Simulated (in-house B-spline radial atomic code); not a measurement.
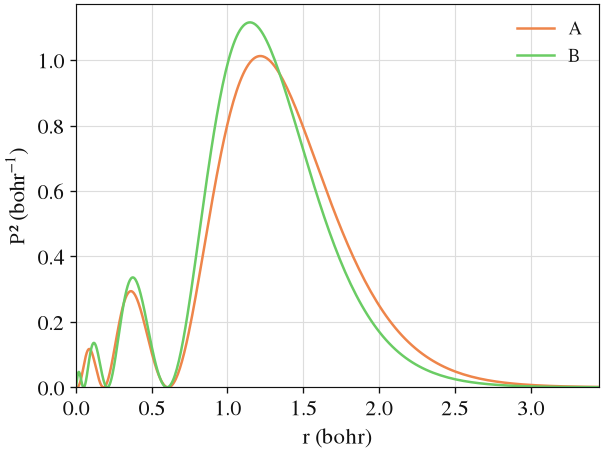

System: the Sr⁷⁺ ion, configuration [Ar] 3d10 4s2 4p1 (high spin). The calculation used an in-house B-spline radial code at this level: non-relativistic LDA (Slater, VWN5), spin-polarised, spherical fractional occupations, point nucleus, basis-set limit.

The plot shows the radial probability densities P² of 4p up and 4s up.

Which curve belongs to which orbital?

Answer. A is 4p up; B is 4s up. 4s up: outer maximum at 1.15 bohr, ⟨r⟩ = 1.24 bohr, 3 nodes, eigenvalue −132.1 eV; 4p up: outer maximum at 1.22 bohr, ⟨r⟩ = 1.33 bohr, 2 nodes, eigenvalue −112.6 eV.

Time and hardware: the calculation behind this needed 0.53 s of wall time on one thread (processor not recorded).
